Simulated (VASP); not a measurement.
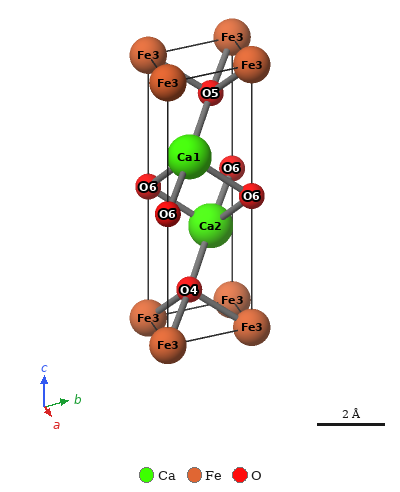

Fig. 1: The structure as given in the input (ball-and-stick view of the cell of the calculation, seen slightly off an axis; atoms are numbered from 1 in the order of the input). An atom can appear more than once, as a periodic image.

**Ca2FeO3: geometry relaxation (part 1 of 4)**

Ca2FeO3 (P-3m1, 6 atoms in the cell), computed with Kohn-Sham DFT of a periodic cell, PBE, VASP PAW PBE potentials, recommended, spin-polarised (VASP 6.6.1).

The structure was built on a prototype by a generator; it need not be a known phase.

INCAR
```
PREC = Normal ; ENCUT = 520
EDIFF = 1E-4 ; ISMEAR = 0
SIGMA = 0.15 ; LREAL = F
LASPH = T ; NELM = 60
ALGO = Fast ; ISIF = 3
LWAVE = F ; LCHARG = F
ISPIN = 2 ; MAGMOM = 0 0 3 0 0 0
LORBIT = 11 ; LMAXMIX = 4
GGA = PE ; IBRION = 2
NSW = 24 ; EDIFFG = -0.08
```

KPOINTS
```
Automatic mesh
0
Gamma
  5 5 2
```

POSCAR
```
Ca2FeO3
1.0
    3.3200000000      0.0000000000      0.0000000000
   -1.6600000000      2.8752043400      0.0000000000
    0.0000000000      0.0000000000      8.2000000000
Ca Fe O
2 1 3
Direct
    0.6666666700      0.3333333300      0.6600000000
    0.3333333300      0.6666666700      0.3400000000
    0.0000000000      0.0000000000      0.0000000000
    0.6666666700      0.3333333300      0.1550000000
    0.3333333300      0.6666666700      0.8450000000
    0.0000000000      0.0000000000      0.5000000000
```

Hardware: 1 thread of AMD EPYC (Zen 3), 360 GiB of memory available, shared host.

Command:
```bash
cat potpaw_PBE.64/Ca_sv/POTCAR potpaw_PBE.64/Fe/POTCAR potpaw_PBE.64/O/POTCAR > POTCAR
mpirun -np 1 vasp_std > vasp.out
```

OSZICAR
```
N       E                     dE             d eps       ncg     rms          rms(c)
DAV:   1     0.531911104341E+03    0.53191E+03   -0.23140E+04  1192   0.167E+03
DAV:   2     0.241696801051E+02   -0.50774E+03   -0.48828E+03  1201   0.477E+02
DAV:   3    -0.470889898312E+02   -0.71259E+02   -0.68986E+02  1844   0.158E+02
DAV:   4    -0.506431873165E+02   -0.35542E+01   -0.34231E+01  1752   0.363E+01
DAV:   5    -0.509778827125E+02   -0.33470E+00   -0.31260E+00  2032   0.721E+00    0.307E+01
RMM:   6    -0.868472003232E+02   -0.35869E+02   -0.28020E+02  1424   0.156E+02    0.154E+02
RMM:   7    -0.645167208576E+02    0.22330E+02   -0.55438E+01  1297   0.513E+01    0.583E+01
RMM:   8    -0.447461108638E+02    0.19771E+02   -0.55216E+01  1294   0.520E+01    0.285E+01
RMM:   9    -0.391542252149E+02    0.55919E+01   -0.10685E+01  1288   0.176E+01    0.149E+01
RMM:  10    -0.395384380704E+02   -0.38421E+00   -0.22456E+00  1561   0.695E+00    0.130E+01
RMM:  11    -0.395496581605E+02   -0.11220E-01   -0.59011E-01  1592   0.289E+00    0.113E+01
RMM:  12    -0.397737559347E+02   -0.22410E+00   -0.26158E+00  1637   0.700E+00    0.520E+00
RMM:  13    -0.398777361357E+02   -0.10398E+00   -0.58761E-01  1668   0.312E+00    0.333E+00
RMM:  14    -0.398591648418E+02    0.18571E-01   -0.86343E-01  1609   0.443E+00    0.248E+00
RMM:  15    -0.398541305245E+02    0.50343E-02   -0.14833E-01  1617   0.160E+00    0.195E+00
RMM:  16    -0.398554931130E+02   -0.13626E-02   -0.11663E-01  1673   0.127E+00    0.109E+00
RMM:  17    -0.398616119340E+02   -0.61188E-02   -0.66061E-02  1721   0.661E-01    0.996E-01
RMM:  18    -0.398640748520E+02   -0.24629E-02   -0.38544E-02  1691   0.456E-01    0.937E-01
RMM:  19    -0.398643194074E+02   -0.24456E-03   -0.29424E-02  1647   0.398E-01    0.797E-01
RMM:  20    -0.398619853155E+02    0.23341E-02   -0.36506E-02  1810   0.718E-01    0.398E-01
RMM:  21    -0.398634646841E+02   -0.14794E-02   -0.17127E-02  1607   0.389E-01    0.335E-01
RMM:  22    -0.398643675771E+02   -0.90289E-03   -0.12542E-02  1541   0.273E-01    0.260E-01
RMM:  23    -0.398652706120E+02   -0.90303E-03   -0.10105E-02  1437   0.227E-01    0.183E-01
RMM:  24    -0.398659989802E+02   -0.72837E-03   -0.68038E-03  1230   0.184E-01    0.168E-01
RMM:  25    -0.398664612351E+02   -0.46225E-03   -0.46118E-03  1138   0.141E-01    0.174E-01
RMM:  26    -0.398669350674E+02   -0.47383E-03   -0.40010E-03  1237   0.151E-01    0.123E-01
RMM:  27    -0.398673028352E+02   -0.36777E-03   -0.29854E-03  1022   0.123E-01    0.109E-01
RMM:  28    -0.398676740220E+02   -0.37119E-03   -0.28339E-03  1000   0.108E-01    0.106E-01
RMM:  29    -0.398678902064E+02   -0.21618E-03   -0.18428E-03   840   0.902E-02    0.117E-01
RMM:  30    -0.398680368236E+02   -0.14662E-03   -0.13481E-03   819   0.796E-02    0.127E-01
RMM:  31    -0.398677842881E+02    0.25254E-03   -0.65725E-04   849   0.978E-02    0.155E-01
RMM:  32    -0.398681395088E+02   -0.35522E-03   -0.79050E-04   775   0.821E-02    0.144E-01
RMM:  33    -0.398682287964E+02   -0.89288E-04   -0.59644E-04   651   0.483E-02
   1 F= -.39868229E+02 E0= -.39852349E+02  d E =-.398682E+02  mag=     3.9991
       N       E                     dE             d eps       ncg     rms          rms(c)
DAV:   1    -0.403206640899E+02   -0.45252E+00   -0.10263E+02  1304   0.803E+01    0.605E+00
RMM:   2    -0.401437432411E+02    0.17692E+00   -0.60596E+00  1243   0.203E+01    0.425E+00
RMM:   3    -0.402218756643E+02   -0.78132E-01   -0.16441E+00  1475   0.975E+00    0.257E+00
RMM:   4    -0.402046768013E+02    0.17199E-01   -0.21007E-01  1565   0.345E+00    0.102E+00
RMM:   5    -0.402014275383E+02    0.32493E-02   -0.12989E-01  1592   0.242E+00    0.521E-01
RMM:   6    -0.402022572953E+02   -0.82976E-03   -0.23792E-02  1782   0.961E-01    0.312E-01
RMM:   7    -0.402039502525E+02   -0.16930E-02   -0.15108E-02  1804   0.693E-01    0.269E-01
RMM:   8    -0.402045830435E+02   -0.63279E-03   -0.59198E-03  1700   0.395E-01    0.236E-01
RMM:   9    -0.402050105828E+02   -0.42754E-03   -0.39074E-03  1605   0.367E-01    0.165E-01
RMM:  10    -0.402052971364E+02   -0.28655E-03   -0.42534E-03  1653   0.364E-01    0.962E-02
RMM:  11    -0.402055513070E+02   -0.25417E-03   -0.22191E-03  1420   0.270E-01    0.532E-02
RMM:  12    -0.402057620076E+02   -0.21070E-03   -0.20440E-03  1306   0.218E-01    0.285E-02
RMM:  13    -0.402058771101E+02   -0.11510E-03   -0.12647E-03  1227   0.188E-01    0.143E-02
RMM:  14    -0.402059782028E+02   -0.10109E-03   -0.10942E-03  1117   0.155E-01    0.115E-02
RMM:  15    -0.402060511401E+02   -0.72937E-04   -0.79181E-04  1043   0.141E-01
   2 F= -.40206051E+02 E0= -.40193924E+02  d E =-.337822E+00  mag=     4.0000
       N       E                     dE             d eps       ncg     rms          rms(c)
DAV:   1    -0.402068703139E+02   -0.89211E-03   -0.97894E-02  1396   0.244E+00    0.188E-01
RMM:   2    -0.402066139353E+02    0.25638E-03   -0.51607E-03  1295   0.598E-01    0.120E-01
RMM:   3    -0.402066787893E+02   -0.64854E-04   -0.13625E-03  1337   0.280E-01    0.653E-02
RMM:   4    -0.402066727536E+02    0.60357E-05   -0.21466E-04   834   0.148E-01
   3 F= -.40206673E+02 E0= -.40194600E+02  d E =-.338444E+00  mag=     4.0000
       N       E                     dE             d eps       ncg     rms          rms(c)
DAV:   1    -0.402515412007E+02   -0.44862E-01   -0.16152E+01  1160   0.286E+01    0.145E+00
RMM:   2    -0.402530107497E+02   -0.14695E-02   -0.36324E-01  1204   0.506E+00    0.790E-01
RMM:   3    -0.402551039294E+02   -0.20932E-02   -0.74144E-02  1406   0.224E+00    0.593E-01
RMM:   4    -0.402543871994E+02    0.71673E-03   -0.10283E-02  1594   0.811E-01    0.293E-01
RMM:   5    -0.402535889694E+02    0.79823E-03   -0.52380E-03  1657   0.490E-01    0.149E-01
RMM:   6    -0.402536933423E+02   -0.10437E-03   -0.13945E-03  1536   0.227E-01    0.108E-01
RMM:   7    -0.402538053632E+02   -0.11202E-03   -0.80534E-04  1383   0.187E-01    0.796E-02
RMM:   8    -0.402538216426E+02   -0.16279E-04   -0.36894E-04   956   0.108E-01
   4 F= -.40253822E+02 E0= -.40244358E+02  d E =-.471489E-01  mag=     4.0000
       N       E                     dE             d eps       ncg     rms          rms(c)
DAV:   1    -0.402694090517E+02   -0.15604E-01   -0.18964E+01  1160   0.308E+01    0.158E+00
RMM:   2    -0.402706931054E+02   -0.12841E-02   -0.42356E-01  1199   0.545E+00    0.830E-01
RMM:   3    -0.402731810260E+02   -0.24879E-02   -0.91260E-02  1433   0.244E+00    0.594E-01
RMM:   4    -0.402723849481E+02    0.79608E-03   -0.11780E-02  1644   0.856E-01    0.279E-01
RMM:   5    -0.402718060230E+02    0.57893E-03   -0.60901E-03  1683   0.502E-01    0.141E-01
RMM:   6    -0.402719080775E+02   -0.10205E-03   -0.15845E-03  1572   0.237E-01    0.105E-01
RMM:   7    -0.402719802469E+02   -0.72169E-04   -0.10256E-03  1393   0.189E-01    0.683E-02
RMM:   8    -0.402719857325E+02   -0.54856E-05   -0.52253E-04  1084   0.125E-01
   5 F= -.40271986E+02 E0= -.40265050E+02  d E =-.653130E-01  mag=     4.0000
       N       E                     dE             d eps       ncg     rms          rms(c)
DAV:   1    -0.403750199409E+02   -0.10304E+00   -0.86910E+00  1180   0.232E+01    0.233E+00
RMM:   2    -0.402872702312E+02    0.87750E-01   -0.38217E-01  1305   0.496E+00    0.129E+00
RMM:   3    -0.402841185162E+02    0.31517E-02   -0.12706E-01  1406   0.240E+00    0.921E-01
RMM:   4    -0.402806746972E+02    0.34438E-02   -0.14717E-02  1451   0.101E+00    0.430E-01
RMM:   5    -0.402797812218E+02    0.89348E-03   -0.15622E-02  1437   0.748E-01    0.208E-01
RMM:   6    -0.402795900862E+02    0.19114E-03   -0.29032E-03  1531   0.341E-01    0.104E-01
RMM:   7    -0.402795491978E+02    0.40888E-04   -0.15149E-03  1377   0.231E-01    0.530E-02
RMM:   8    -0.402795965975E+02   -0.47400E-04   -0.36148E-04   957   0.121E-01
   6 F= -.40279597E+02 E0= -.40274004E+02  d E =-.761087E-02  mag=     4.0000
```

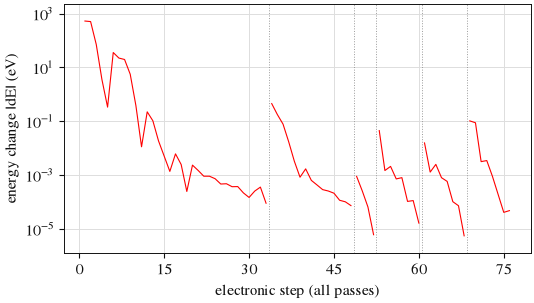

Fig. 2: Convergence of the self-consistent field: energy change |dE| against the electronic step. Each stretch between dotted lines is the SCF of one geometry step of a relaxation. The 6 ionic steps take 4 to 33 electronic steps each. The density is held fixed in the first few steps, and dE rises again when its update begins.

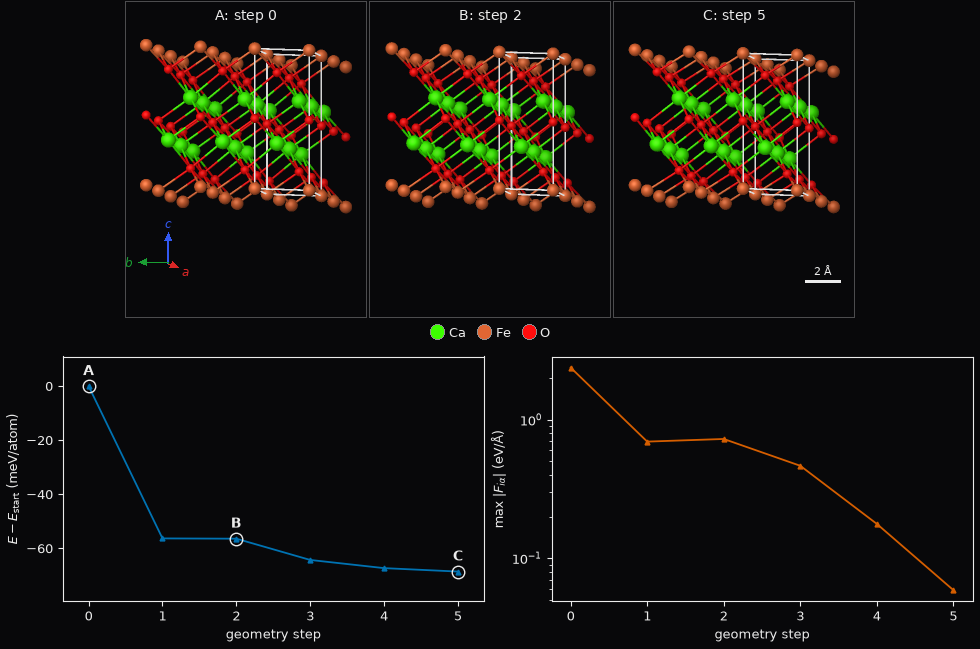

Fig. 3: Frames of the relaxation (ball-and-stick view of the cell of the calculation, repeated 3 × 3 × 1, seen at an oblique angle) above the curves, on which the letters mark them (steps are counted from 0).

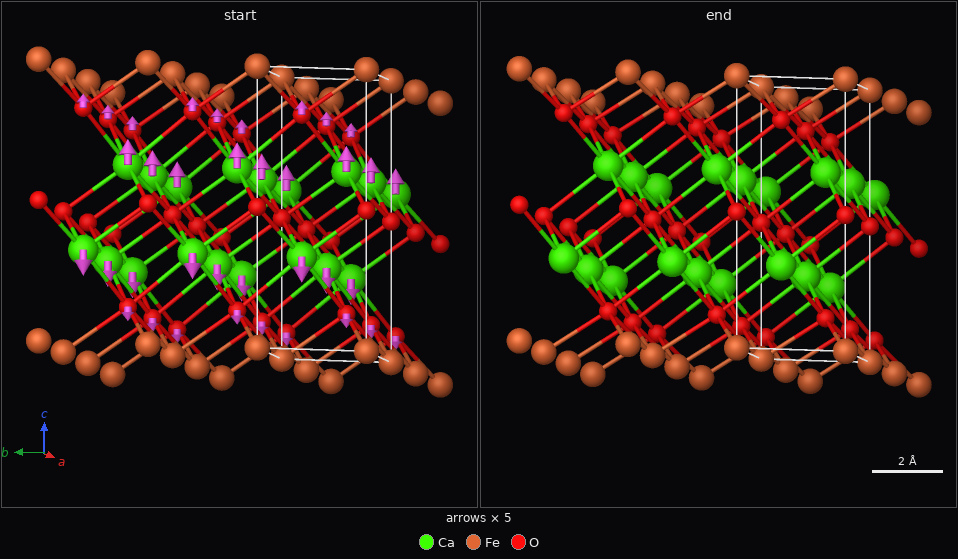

Fig. 4: Before (left) and after (right) the relaxation, at one scale (ball-and-stick view of the cell of the calculation, repeated 3 × 3 × 1, seen at an oblique angle). The pink arrows give the displacements (without the part carried along by the change of the cell), magnified 5 times. The energy falls by 68.6 meV per atom in 5 geometry steps. The largest force component goes from 2.4 to 0.059 eV/Å. The largest moves relative to the cell, 0.15 Å, are those of Ca1 and Ca2. By element the largest moves are Ca 0.15 Å, O 0.08 Å. Fe stays in place. The volume changes by −4.4 %, with a = b 3.320 → 3.303 Å (−0.5 %), c 8.200 → 7.923 Å (−3.4 %). Among the contacts that change: Ca1–O5 2.444 → 2.364 Å, Fe3–O4 2.300 → 2.224 Å, Ca1–O6 2.323 → 2.377 Å. Among the angles that change: O4–Ca2–O6 176.0° → 179.6°, Fe3–O5–Fe3 92.4° → 95.9°, O4–Fe3–O5 87.6° → 84.1°. The space group stays P-3m1 (No. 164). (Atoms are counted from 1 in the order of the input.)

Parts of OUTCAR
```
PREC = Normal
   ENCUT = 520
   EDIFF = 1E-4
   ISMEAR = 0
   LREAL = F
   LASPH = T
   NELM = 60
   ISIF = 3
   ISPIN = 2
   LORBIT = 11
   GGA = PE
   IBRION = 2
   NSW = 24
   EDIFFG = -0.08

 ion  position               nearest neighbor table
   1  0.667  0.333  0.660-   6 2.32   6 2.32   6 2.32   5 2.44   5 2.44   5 2.44
   2  0.333  0.667  0.340-   6 2.32   6 2.32   6 2.32   4 2.44   4 2.44   4 2.44
   3  0.000  0.000  0.000-   4 2.30   5 2.30   5 2.30   4 2.30   4 2.30   5 2.30
   4  0.667  0.333  0.155-   3 2.30   3 2.30   3 2.30   2 2.44   2 2.44   2 2.44
   5  0.333  0.667  0.845-   3 2.30   3 2.30   3 2.30   1 2.44   1 2.44   1 2.44
   6  0.000  0.000  0.500-   1 2.32   2 2.32   2 2.32   1 2.32   1 2.32   2 2.32

  LATTYP: Found a hexagonal cell.
 ALAT       =     3.3200000000
 C/A-ratio  =     2.4698795181

  Lattice vectors:

 A1 = (   3.3200000000,   0.0000000000,   0.0000000000)
 A2 = (  -1.6600000000,   2.8752043400,   0.0000000000)
 A3 = (   0.0000000000,   0.0000000000,   8.2000000000)

Analysis of symmetry for initial positions (statically):
=====================================================================
 Subroutine PRICEL returns:
 Original cell was already a primitive cell.

 Routine SETGRP: Setting up the symmetry group for a
 hexagonal supercell.

 Subroutine GETGRP returns: Found 12 space group operations
 (whereof 12 operations were pure point group operations)
 out of a pool of 24 trial point group operations.

The static configuration has the point symmetry D_3d.

Analysis of symmetry for dynamics (positions and initial velocities):
=====================================================================
 Subroutine PRICEL returns:
 Original cell was already a primitive cell.

 Routine SETGRP: Setting up the symmetry group for a
 hexagonal supercell.

 Subroutine GETGRP returns: Found 12 space group operations
 (whereof 12 operations were pure point group operations)
 out of a pool of 24 trial point group operations.

The dynamic configuration has the point symmetry D_3d.

Analysis of structural, dynamic, and magnetic symmetry:
=====================================================================
 Subroutine PRICEL returns:
 Original cell was already a primitive cell.

 Routine SETGRP: Setting up the symmetry group for a
 hexagonal supercell.

 Subroutine GETGRP returns: Found 12 space group operations
 (whereof 12 operations were pure point group operations)
 out of a pool of 24 trial point group operations.

The overall configuration has the point symmetry D_3d.

 Subroutine INISYM returns: Found 12 space group operations
 (whereof 12 operations are pure point group operations),
 and found     1 'primitive' translations

----------------------------------------------------------------------------------------

                                     Primitive cell

  volume of cell :      78.2746

  direct lattice vectors                    reciprocal lattice vectors
     3.320000000  0.000000000  0.000000000     0.301204819  0.173900684  0.000000000
    -1.660000000  2.875204340  0.000000000     0.000000000  0.347801367  0.000000000
     0.000000000  0.000000000  8.200000000     0.000000000  0.000000000  0.121951220

  length of vectors
     3.320000000  3.320000000  8.200000000     0.347801367  0.347801367  0.121951220

  position of ions in fractional coordinates (direct lattice)
     0.666666670  0.333333330  0.660000000
     0.333333330  0.666666670  0.340000000
     0.000000000  0.000000000  0.000000000
     0.666666670  0.333333330  0.155000000
     0.333333330  0.666666670  0.845000000
     0.000000000  0.000000000  0.500000000

  ion indices of the primitive-cell ions
   primitive index   ion index
                 1           1
                 2           2
                 3           3
                 4           4
                 5           5
                 6           6

----------------------------------------------------------------------------------------

 KPOINTS: Automatic mesh

Automatic generation of k-mesh.
 Grid dimensions read from file:
 generate k-points for:    5    5    2

 Generating k-lattice:

  Cartesian coordinates                     Fractional coordinates (reciprocal lattice)
     0.060240964  0.034780137  0.000000000     0.200000000 -0.000000000  0.000000000
     0.000000000  0.069560273  0.000000000     0.000000000  0.200000000  0.000000000
     0.000000000  0.000000000  0.060975610     0.000000000  0.000000000  0.500000000

  Length of vectors
     0.069560273  0.069560273  0.060975610

  Shift w.r.t. Gamma in fractional coordinates (k-lattice)
     0.000000000  0.000000000  0.000000000

 Subroutine IBZKPT returns following result:
 ===========================================

 Found     10 irreducible k-points:

 Following reciprocal coordinates:
            Coordinates               Weight
  0.000000  0.000000  0.000000      1.000000
  0.200000  0.000000  0.000000      6.000000
  0.400000 -0.000000  0.000000      6.000000
  0.200000  0.200000  0.000000      6.000000
  0.400000  0.200000  0.000000      6.000000
  0.000000  0.000000  0.500000      1.000000
  0.200000  0.000000  0.500000      6.000000
  0.400000 -0.000000  0.500000      6.000000
  0.200000  0.200000  0.500000      6.000000
  0.400000  0.200000  0.500000      6.000000
```

The PBE cell relaxation behind this (6 atoms in its input) needed 4.7 min on one MPI rank of AMD EPYC 7R43 (Zen 3). The machine was shared with other jobs, which can slow a run.
